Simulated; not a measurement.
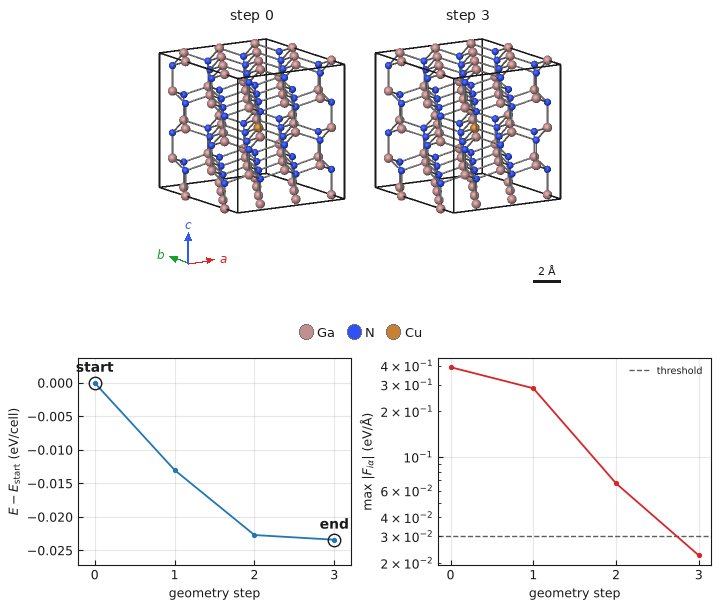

First and last geometry of a relaxation of a defect cell of composition Ga47N48Cu (cell charge −1), with the history of the run. The picture is a ball-and-stick view of the cell of the calculation, seen from a free direction.

Level of theory: DFT, HSE06, PAW, plane waves. Settings: plane-wave cutoff 420 eV; k-point mesh 1 × 1 × 1; mesh shifted by (0.25, 0.25, 0.25); collinear spin; atoms relaxed in a fixed cell; force threshold 0.03 eV/Å; at most 80 steps.

What do the curves and the structures tell?

It converged. The atom that moves furthest is the Cu atom (0.042 Å along [2 −1 −2]). Largest moves by element: Cu 0.042 Å, N 0.026 Å, Ga 0.013 Å. The cell stays as it was. Near-neighbour distances that change, for instance: Cu–N 1.991 → 1.948 Å, Cu–N 2.012 → 2.040 Å, Ga–N 1.924 → 1.934 Å, Ga–N 1.904 → 1.898 Å. Over 3 geometry steps the energy falls by 23.4 meV per cell of the calculation. The largest force component goes from 0.39 to 0.022 eV/Å. The run took 2.6 min on 1 × NVIDIA GB200 with 8 threads of Arm Neoverse-V2, peak memory 5.5 GiB.

| step | E − E(0), meV/atom | largest force component, eV/Å |
| --- | --- | --- |
| 0 | 0.00 | 0.3909 |
| 1 | -0.14 | 0.2837 |
| 2 | -0.24 | 0.0669 |
| 3 | -0.24 | 0.0224 |

Limits of the set-up: the cell is charged, on a uniform background, and energies carry no finite-size correction.
